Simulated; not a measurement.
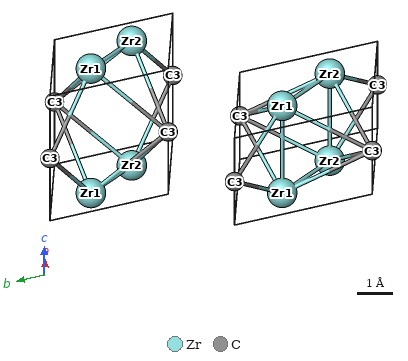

Two geometries of crystalline Zr$_{2}$C (a generated structure, set up in P6/mmm) (coarse preliminary run), drawn at one scale. One is the start of a relaxation, the other its converged end. A ball-and-stick model of the cell of the calculation, seen from a free direction.

Level of theory: DFT PBE, scalar-relativistic, plane waves, PAW. (plane-wave cutoff 420 eV; k-point mesh 6 × 6 × 4; occupations gaussian; smearing width 0.1 eV; no spin polarisation; cell and atoms relaxed; force threshold 0.04 eV/Å; at most 70 steps)

> Which of the two is the end point?

The right one is the relaxed one. No atom moves by more than 0.005 Å relative to the cell. The volume changes by −5.2 %, with a = b 3.863 → 4.499 Å (+16.4 %), c 3.958 → 2.767 Å (−30.1 %). Among the contacts that change: Zr1–Zr1 3.958 → 2.767 Å, Zr1–Zr2 2.230 → 2.597 Å, Zr1–C3 2.982 → 2.943 Å. The space group stays P6/mmm (No. 191). After 10 accepted moves (13 points after the start) the energy has fallen by 1295 meV per atom. All forces vanish by symmetry, so only the cell relaxes. The pressure goes from 16.84 to 0.09 GPa. The line search rejected the trial step at point 7 of the run. At 2 points the geometry stayed and the basis and grid were re-selected for the new cell (energy shift of 10.7 meV per atom at most each time).

Limits of the set-up: the k-point mesh is coarse for a cell with partly filled bands.

Run time: the PBE cell relaxation behind this (3 atoms in its input) took 17 s of wall time on one thread of Arm Neoverse V2, with a peak memory of 0.31 GiB. Launch command: `dft run input.yaml --threads 1 --pin off --max-ram 2048MiB --backend cpu --events-out ev --progress --plain --runs-dir out`. The host was shared with other jobs. The program was a development build.
